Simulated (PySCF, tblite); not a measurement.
# C2H4ClF: bond homolysis, part 4 of 4

tblite 0.8.0 and PySCF 2.14.0. Atoms count from 0.

## Step 30: Harmonic vibrations (C2H3ClF radical, F[CH]CCl): PBE0-D3(BJ)/def2-SVP

Job settings and geometry (Å):

```
{"job": {"xc": "PBE0", "basis": "def2-SVP", "d3": "d3bj", "grid": 2, "kind": "hessian"}, "charge": 0, "multiplicity": 2}
F     -1.490267     0.061473    -0.723394
C     -0.697597    -0.052450     0.332264
C      0.700292    -0.375078     0.084827
Cl     1.666595     1.081452    -0.476798
H     -1.048615     0.484619     1.218459
H      0.804198    -1.123956    -0.711501
H      1.190522    -0.727138     1.000787
```

Standard output:

```text
coarse grid: 6744 points
cycle   1  E = -637.2574087512  dE =  3.144e-01  |g| = 3.263e-01  |ddm| = 1.890e+00
cycle   2  E = -637.2188135114  dE =  3.860e-02  |g| = 4.775e-01  |ddm| = 7.510e-01
cycle   3  E = -637.3054735422  dE = -8.666e-02  |g| = 4.508e-02  |ddm| = 3.996e-01
cycle   4  E = -637.3063709721  dE = -8.974e-04  |g| = 1.621e-02  |ddm| = 6.375e-02
cycle   5  E = -637.3065512293  dE = -1.803e-04  |g| = 5.768e-03  |ddm| = 3.350e-02
cycle   6  E = -637.3065753695  dE = -2.414e-05  |g| = 1.723e-03  |ddm| = 9.640e-03
cycle   7  E = -637.3065781375  dE = -2.768e-06  |g| = 5.106e-04  |ddm| = 3.713e-03
final grid: 61888 points
cycle   8  E = -637.3759849386  dE = -1.413e-05  |g| = 3.393e-03  |ddm| = 8.937e-03
cycle   9  E = -637.3759816965  dE =  3.242e-06  |g| = 4.508e-03  |ddm| = 6.457e-03
cycle  10  E = -637.3759903788  dE = -8.682e-06  |g| = 5.159e-04  |ddm| = 3.591e-03
cycle  11  E = -637.3759904905  dE = -1.117e-07  |g| = 7.111e-05  |ddm| = 6.267e-04
cycle  12  E = -637.3759904928  dE = -2.295e-09  |g| = 4.867e-05  |ddm| = 1.122e-04
cycle  13  E = -637.3759904941  dE = -1.355e-09  |g| = 1.256e-05  |ddm| = 6.265e-05
cycle  14  E = -637.3759904943  dE = -1.446e-10  |g| = 4.024e-06  |ddm| = 2.445e-05
cycle  15  E = -637.3759904943  dE = -1.410e-11  |g| = 1.209e-06  |ddm| = 8.758e-06
converged SCF energy = -637.3759904943

mode    cm-1
  1     111.7
  2     280.8
  3     455.1
  4     585.8
  5     621.3
  6     880.0
  7    1053.4
  8    1194.8
  9    1234.3
 10    1259.1
 11    1415.4
 12    1468.6
 13    3120.6
 14    3202.4
 15    3225.2
ZPE 120.275  H(298)-E 135.124  G(298)-E 44.826 kJ/mol  S 302.86 J/(mol K)
```

Run time: 75 s. Hardware: 1 thread of INTEL XEON PLATINUM 8581C at 2.10GHz, shared host; peak memory 1.2 GiB.

Zero-point energy 120.28 kJ/mol (xTB gave 113.78).

## Step 31: Single point (C2H3ClF radical, F[CH]CCl): M06-2X/def2-TZVP

Geometry: PBE0-D3(BJ)/def2-SVP.

Settings changed since step 30:

```diff
@@ -1,2 +1,2 @@
-{"job": {"xc": "PBE0", "basis": "def2-SVP", "d3": "d3bj", "grid": 2, "kind": "hessian"}, "charge": 0, "multiplicity": 2}
+{"job": {"kind": "sp", "xc": "M06-2X", "basis": "def2-TZVP", "grid": 3}, "charge": 0, "multiplicity": 2}
 F     -1.490267     0.061473    -0.723394
```

Standard output:

```text
coarse grid: 29392 points
cycle   1  E = -637.9258839013  dE =  4.365e-01  |g| = 3.513e-01  |ddm| = 1.385e+00
cycle   2  E = -637.9206479627  dE =  5.236e-03  |g| = 4.290e-01  |ddm| = 5.641e-01
cycle   3  E = -637.9889030075  dE = -6.826e-02  |g| = 3.987e-02  |ddm| = 2.470e-01
cycle   4  E = -637.9899302786  dE = -1.027e-03  |g| = 2.108e-02  |ddm| = 5.184e-02
cycle   5  E = -637.9902664452  dE = -3.362e-04  |g| = 7.797e-03  |ddm| = 3.038e-02
cycle   6  E = -637.9903399625  dE = -7.352e-05  |g| = 2.502e-03  |ddm| = 1.547e-02
cycle   7  E = -637.9903489343  dE = -8.972e-06  |g| = 1.185e-03  |ddm| = 5.895e-03
final grid: 90808 points
cycle   8  E = -637.9916196965  dE = -8.948e-06  |g| = 2.287e-03  |ddm| = 9.104e-03
cycle   9  E = -637.9916200309  dE = -3.343e-07  |g| = 2.100e-03  |ddm| = 3.129e-03
cycle  10  E = -637.9916218561  dE = -1.825e-06  |g| = 3.066e-04  |ddm| = 1.598e-03
cycle  11  E = -637.9916219133  dE = -5.726e-08  |g| = 1.361e-04  |ddm| = 2.875e-04
cycle  12  E = -637.9916219327  dE = -1.939e-08  |g| = 6.284e-05  |ddm| = 2.076e-04
cycle  13  E = -637.9916219356  dE = -2.831e-09  |g| = 1.940e-05  |ddm| = 7.933e-05
converged SCF energy = -637.9916219356
```

It took 12 s on 1 thread of INTEL XEON PLATINUM 8581C at 2.10GHz, shared host; peak memory 0.68 GiB.

## Step 32: Bond homolysis: M06-2X/def2-TZVP

This step combines the energies above: geometries from PBE0-D3(BJ)/def2-SVP, zero-point and thermal terms from PBE0-D3(BJ)/def2-SVP.

Job settings and geometry (Å):

```
{"job": {"kind": "bd", "cap": 8, "geom": {"xc": "PBE0", "basis": "def2-SVP", "d3": "d3bj", "grid": 1}, "hess": 1, "level": {"xc": "M06-2X", "basis": "def2-TZVP", "grid": 3}}, "charge": 0, "multiplicity": 1}
F     -1.496298    -0.988281     0.251272
C     -0.758143     0.151412     0.072848
C      0.697378    -0.230818    -0.071721
Cl     1.680993     1.234312    -0.298617
H     -1.108973     0.676732    -0.830676
H     -0.896264     0.815505     0.942024
H      0.845105    -0.884321    -0.942008
H      1.053732    -0.751388     0.827329
```

Output (the driver's rows laid out field by field):

```text
homolysis bond by bond, M06-2X/def2-TZVP // PBE0-D3(BJ)/def2-SVP

row 1
  atoms                   0 1
  elements                F C
  length                  1.3695
  fragments               formula F, charge 0, multiplicity 2, smiles [F], kept yes, pieces 1; formula C2H4Cl, charge 0, multiplicity 2, smiles [CH2]CCl, kept yes, pieces 1, point_group C1, largest_spin C 0.989
  electronic              480.8
  zero_kelvin             459.96
  enthalpy                465.29
  free_energy             420.83

row 2
  atoms                   1 2
  elements                C C
  length                  1.5118
  fragments               formula CH2F, charge 0, multiplicity 2, smiles [CH2]F, kept yes, pieces 1, point_group Cs, largest_spin C 0.981; formula CH2Cl, charge 0, multiplicity 2, smiles [CH2]Cl, kept yes, pieces 1, point_group C2v, largest_spin C 0.984
  electronic              400.78
  zero_kelvin             368.04
  enthalpy                375.75
  free_energy             319.38

row 3
  atoms                   2 6
  elements                C H
  length                  1.0983
  fragments               formula C2H3ClF, charge 0, multiplicity 2, smiles FC[CH]Cl, kept yes, pieces 1, point_group C1, largest_spin C 0.933; formula H, charge 0, multiplicity 2, smiles [H], kept yes, pieces 1
  electronic              441.11
  zero_kelvin             402.78
  enthalpy                409.73
  free_energy             372.74

row 4
  atoms                   1 4
  elements                C H
  length                  1.1025
  fragments               formula C2H3ClF, charge 0, multiplicity 2, smiles F[CH]CCl, kept yes, pieces 1, point_group C1, largest_spin C 0.867; formula H, charge 0, multiplicity 2, smiles [H], kept yes, pieces 1
  electronic              434.32
  zero_kelvin             396.98
  enthalpy                403.46
  free_energy             366.96

row 5
  atoms                   2 3
  elements                C Cl
  length                  1.7792
  fragments               formula C2H4F, charge 0, multiplicity 2, smiles [CH2]CF, kept yes, pieces 1, point_group C1, largest_spin C 1.035; formula Cl, charge 0, multiplicity 2, smiles [Cl], kept yes, pieces 1
  electronic              369.05
  zero_kelvin             350.17
  enthalpy                355.23
  free_energy             311.47
```

Run time: 8 min. Hardware: 1 thread of INTEL XEON PLATINUM 8581C at 2.10GHz, shared host.

Some single points behind these values are not shown above.

Dissociation energies (kJ/mol, gas phase, 298 K for the thermal columns):

| bond | fragments | electronic | enthalpy | free energy |
| --- | --- | --- | --- | --- |
| F0–C1 | [F] + [CH2]CCl | 480.8 | 465.3 | 420.8 |
| C1–C2 | [CH2]F + [CH2]Cl | 400.8 | 375.8 | 319.4 |
| C2–H6 | FC[CH]Cl + [H] | 441.1 | 409.7 | 372.7 |
| C1–H4 | F[CH]CCl + [H] | 434.3 | 403.5 | 367.0 |
| C2–Cl3 | [CH2]CF + [Cl] | 369.1 | 355.2 | 311.5 |

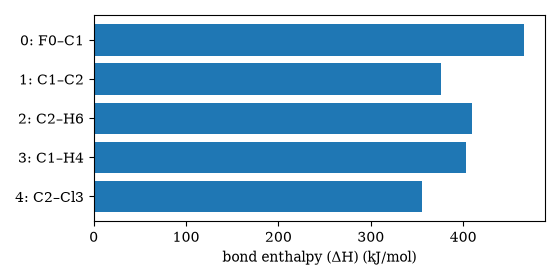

Dissociation energies, as enthalpies.

## Step 33: Summary of results

This closing draws on all 4 parts.

| quantity | value |
| --- | --- |
| strongest single infrared mode (GFN2-xTB) | 1036 cm⁻¹, 61 km/mol |
| zero-point energy (GFN2-xTB) | 35.8 kcal/mol |
| point group | Cs |
| rotational constants (main isotopes) | 30.25, 2.41, 2.30 GHz |
| bond enthalpy (ΔH), F0–C1 (M06-2X/def2-TZVP) | 465.3 kJ/mol |
| bond enthalpy (ΔH), C1–C2 (M06-2X/def2-TZVP) | 375.8 kJ/mol |
| bond enthalpy (ΔH), C2–H6 (M06-2X/def2-TZVP) | 409.7 kJ/mol |
| bond enthalpy (ΔH), C1–H4 (M06-2X/def2-TZVP) | 403.5 kJ/mol |
| bond enthalpy (ΔH), C2–Cl3 (M06-2X/def2-TZVP) | 355.2 kJ/mol |

In words: All 18 modes are real, so the xTB geometry is a minimum. The strongest single mode, at 1036 cm⁻¹, moves mainly C1 and F0. Unscaled tight-binding wavenumbers are off by several per cent, some by more. Its intensities can rank the bands wrongly. Relaxing lowered the energy by 0.020 eV in 4 steps; the close pair that moved most is C1–C2, from 1.521 to 1.512 Å (PBE0/def2-SVP). At M06-2X/def2-TZVP the bond enthalpy (ΔH) runs from 355.2 kJ/mol (C2–Cl3) to 465.3 kJ/mol (F0–C1).

Hardware for the timed runs behind this: one thread of Intel Xeon Platinum 8581C. The machines were shared with other jobs.
